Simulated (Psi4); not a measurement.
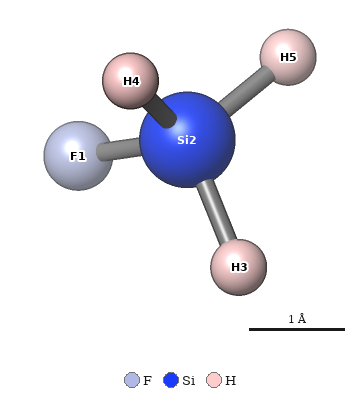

Figure 1. The structure (ball-and-stick view, seen at a tilt; atoms are numbered from 1 in the order of the input). Bond lengths as drawn: F–Si 1.60 Å and H–Si 1.48 Å.

## Single-point calculation, with input and output: SiH$_{3}$F

SiH$_{3}$F, computed with wB97X-D/def2-TZVP, RKS (Psi4 1.11).

The geometry comes from this level: PBE0-D4/def2-TZVP.

### Input file (fh3si.py)
```python
import psi4

psi4.set_memory(1600000000)
psi4.set_num_threads(1)
psi4.core.set_output_file('output.dat', False)

mol = psi4.geometry("""
0 1
F     -1.274600     0.162800     0.858000
Si     0.043300    -0.019300    -0.030700
H     -0.367800    -0.192600    -1.443700
H      0.768600    -1.217900     0.451600
H      0.880500     1.193400     0.123400
units angstrom
symmetry c1
""")

psi4.set_options({
    'basis': 'def2-TZVP',
    'reference': 'rks',
    'scf_type': 'df',
    'guess': 'sadno',
})

result = psi4.energy('wb97x-d')
print('E =', round(result, 9))
```

Run as:
```bash
python fh3si.py
```

### What the program printed
```
=> Loading Basis Set <=

    Name: DEF2-TZVP
    Role: ORBITAL
    Keyword: BASIS

   => WB97X-D: Empirical Dispersion <=

    Chai and Head-Gordon Dispersion Correction

        s6 =       1.000000

         ---------------------------------------------------------
                                   SCF
                              RKS Reference
                        1 Threads,   1525 MiB Core
         ---------------------------------------------------------

  ==> Geometry <==

    Molecular point group: c1
    Full point group: C1

    Geometry (in Angstrom), charge = 0, multiplicity = 1:

       Center              X                  Y                   Z               Mass
    ------------   -----------------  -----------------  -----------------  -----------------
         F           -0.840336868553     0.116115153274     0.566668222700    18.998403162730
         SI           0.477563131447    -0.065984846726    -0.322031777300    27.976926534650
         H            0.066463131447    -0.239284846726    -1.735031777300     1.007825032230
         H            1.202863131447    -1.264584846726     0.160268222700     1.007825032230
         H            1.314763131447     1.146715153274    -0.167931777300     1.007825032230

  Running in c1 symmetry.

  Rotational constants: A =      2.81841  B =      0.47522  C =      0.47522 [cm^-1]
  Rotational constants: A =  84493.72043  B =  14246.69768  C =  14246.59312 [MHz]
  Nuclear repulsion =   63.042807224251995

  Charge       = 0
  Multiplicity = 1
  Electrons    = 26
  Nalpha       = 13
  Nbeta        = 13

  ==> Algorithm <==

  SCF Algorithm Type is DF.
  DIIS enabled.
  MOM disabled.
  Fractional occupation disabled.
  Guess Type is SADNO.
  Energy threshold   = 1.00e-06
  Density threshold  = 1.00e-06
  Integral threshold = 1.00e-12

  ==> Primary Basis <==

  Basis Set: DEF2-TZVP
    Blend: DEF2-TZVP
    Number of shells: 36
    Number of basis functions: 86
    Number of Cartesian functions: 96
    Spherical Harmonics?: true
    Max angular momentum: 3

  ==> DFT Potential <==

   => LibXC <=

    Version 7.1.2

   => Composite Functional: WB97X-D <=

    wB97X-D Hyb-GGA Exchange-Correlation Functional

    Deriv               =              1
    GGA                 =           TRUE
    Meta                =          FALSE

    Exchange Hybrid     =           TRUE
    MP2 Hybrid          =          FALSE

   => Exchange-Correlation Functionals <=

    1.0000   wB97X-D range-separated functional

   => Exact (HF) Exchange <=

    0.7780            HF,LR [omega = 0.2000]
    0.2220               HF

   => LibXC Density Thresholds  <==

    XC_HYB_GGA_XC_WB97X_D:  1.00E-14

   => Molecular Quadrature <=

    Radial Scheme          =       TREUTLER
    Pruning Scheme         =           NONE
    Nuclear Scheme         =       TREUTLER

    Blocking Scheme        =         OCTREE
    BS radius alpha        =              1
    Pruning alpha          =              1
    Radial Points          =             75
    Spherical Points       =            302
    Total Points           =         109389
    Total Blocks           =            870
    Max Points             =            256
    Max Functions          =             86
    Weights Tolerance      =       1.00E-15

   => Loading Basis Set <=

    Name: (DEF2-TZVP AUX)
    Role: JKFIT
    Keyword: DF_BASIS_SCF

  ==> Integral Setup <==

  DFHelper Memory: AOs need 0.045 GiB; user supplied 0.896 GiB.
  SCF_SUBTYPE=INCORE selected. In-core MEM_DF algorithm will be used.
  Using in-core AOs.

  ==> MemDFJK: Density-Fitted J/K Matrices <==

    J tasked:                   Yes
    K tasked:                   Yes
    wK tasked:                  Yes
    Omega:                2.000E-01
    Memory [MiB]:               917
    Algorithm:                 Core
    Schwarz Cutoff:           1E-12
    Mask sparsity (%):       0.1622
    Fitting Condition:        1E-10

   => Auxiliary Basis Set <=

  Basis Set: (DEF2-TZVP AUX)
    Blend: DEF2-UNIVERSAL-JKFIT
    Number of shells: 81
    Number of basis functions: 259
    Number of Cartesian functions: 308
    Spherical Harmonics?: true
    Max angular momentum: 4

  Cached 100.0% of DFT collocation blocks in 0.221 [GiB].

  Minimum eigenvalue in the overlap matrix is 4.7771035672E-03.
  Reciprocal condition number of the overlap matrix is 9.9111368166E-04.
    Using symmetric orthogonalization.

  ==> Pre-Iterations <==

   -------------------------------------------------------
    Irrep   Nso     Nmo     Nalpha   Nbeta   Ndocc  Nsocc
   -------------------------------------------------------
     A         86      86      13      13      13       0
   -------------------------------------------------------
    Total      86      86      13      13      13       0
   -------------------------------------------------------

  ==> Iterations <==

                           Total Energy        Delta E     RMS |[F,P]|

   @DF-RKS iter   1:  -390.52917545191076   -3.90529e+02   1.60706e-02 DIIS/ADIIS
   @DF-RKS iter   2:  -391.15189220859509   -6.22717e-01   5.07888e-03 DIIS/ADIIS
   @DF-RKS iter   3:  -391.19534692604458   -4.34547e-02   3.04463e-03 DIIS/ADIIS
   @DF-RKS iter   4:  -391.21207688806038   -1.67300e-02   8.67294e-04 DIIS/ADIIS
   @DF-RKS iter   5:  -391.21363976902376   -1.56288e-03   1.12068e-04 DIIS/ADIIS
   @DF-RKS iter   6:  -391.21371515098008   -7.53820e-05   2.83118e-05 DIIS
   @DF-RKS iter   7:  -391.21372025114755   -5.10017e-06   3.75836e-06 DIIS
   @DF-RKS iter   8:  -391.21372040800219   -1.56855e-07   8.82923e-07 DIIS
  Energy and wave function converged.

  ==> Post-Iterations <==

   Electrons on quadrature grid:
      Ntotal   =   25.9999887853 ; deviation = -1.121e-05

    Orbital Energies [Eh]
    ---------------------

    Doubly Occupied:

       1A    -66.299310     2A    -24.799433     3A     -5.423020
       4A     -3.769041     5A     -3.765889     6A     -3.765888
       7A     -1.290528     8A     -0.659965     9A     -0.545321
      10A     -0.540486    11A     -0.540485    12A     -0.430933
      13A     -0.430920

    Virtual:

      14A      0.063151    15A      0.124247    16A      0.124257
      17A      0.134553    18A      0.233226    19A      0.233228
      20A      0.273865    21A      0.302736    22A      0.302748
      23A      0.319902    24A      0.378318    25A      0.378324
      26A      0.481007    27A      0.536441    28A      0.619109
      29A      0.619124    30A      0.723664    31A      0.749925
      32A      0.749929    33A      0.956431    34A      0.997439
      35A      0.997451    36A      1.014504    37A      1.051789
      38A      1.051873    39A      1.079128    40A      1.096454
      41A      1.096467    42A      1.176802    43A      1.258420
      44A      1.258431    45A      1.357653    46A      1.413405
      47A      1.413414    48A      1.578462    49A      1.900382
      50A      1.900405    51A      1.954903    52A      1.954924
      53A      2.016697    54A      2.142438    55A      2.207829
      56A      2.207849    57A      2.367807    58A      2.389483
      59A      2.389518    60A      2.596693    61A      2.596707
      62A      2.643667    63A      2.724654    64A      2.889009
      65A      2.889057    66A      3.400167    67A      3.400172
      68A      3.766791    69A      4.105842    70A      6.195216
      71A      6.195266    72A      6.335597    73A      6.958297
      74A      6.960732    75A      6.969416    76A      6.969433
      77A      7.006437    78A      7.006438    79A      7.185417
      80A      8.400396    81A      8.400640    82A      8.656461
      83A      8.656463    84A      8.826065    85A     11.040548
      86A     56.965985

    Final Occupation by Irrep:
              A
    DOCC [    13 ]
    NA   [    13 ]
    NB   [    13 ]

  @DF-RKS Final Energy:  -391.21372040800219

   => Energetics <=

    Nuclear Repulsion Energy =             63.0428072242519946
    One-Electron Energy =                -668.0191687437584278
    Two-Electron Energy =                 237.0762149168359940
    DFT Exchange-Correlation Energy =     -23.3125733647039262
    Empirical Dispersion Energy =          -0.0010004406278252
    VV10 Nonlocal Energy =                  0.0000000000000000
    Total Energy =                       -391.2137204080022457

Computation Completed

Properties will be evaluated at   0.000000,   0.000000,   0.000000 [a0]

Properties computed using the SCF density matrix

 Multipole Moments:

 ------------------------------------------------------------------------------------
     Multipole            Electronic (a.u.)      Nuclear  (a.u.)        Total (a.u.)
 ------------------------------------------------------------------------------------

 L = 1.  Multiply by 2.5417464519 to convert [e a0] to [Debye]
 Dipole X            :         -2.8122220            3.2256518            0.4134297
 Dipole Y            :          0.3887287           -0.4457978           -0.0570690
 Dipole Z            :          1.8966274           -2.1753133           -0.2786859
 Magnitude           :                                                    0.5018434

 ------------------------------------------------------------------------------------

	total time  =          2 seconds =       0.03 minutes
```

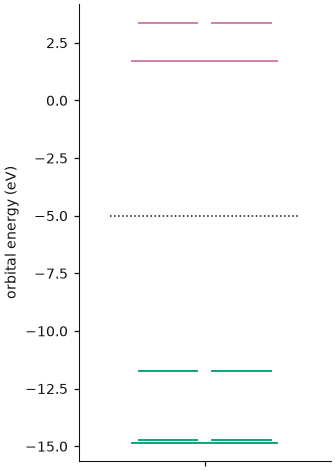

Figure 2. Orbital energies near the frontier; the dotted line parts filled from empty levels, and levels within 0.02 eV of each other stand side by side. Highest filled −11.73 eV, lowest empty 1.72 eV, 13.45 eV apart.

### Results in brief

```csv
quantity,value
outcome,converged
total energy,−391.213720 hartree
dispersion energy,−0.001000 hartree
basis functions,86
HOMO,−11.73 eV
LUMO,1.72 eV
dipole moment,1.28 D
hardware,"1 thread of AMD EPYC (Zen 5), 16 GiB of memory available, shared host"
wall time,2.4 s
peak memory,0.48 GiB
```
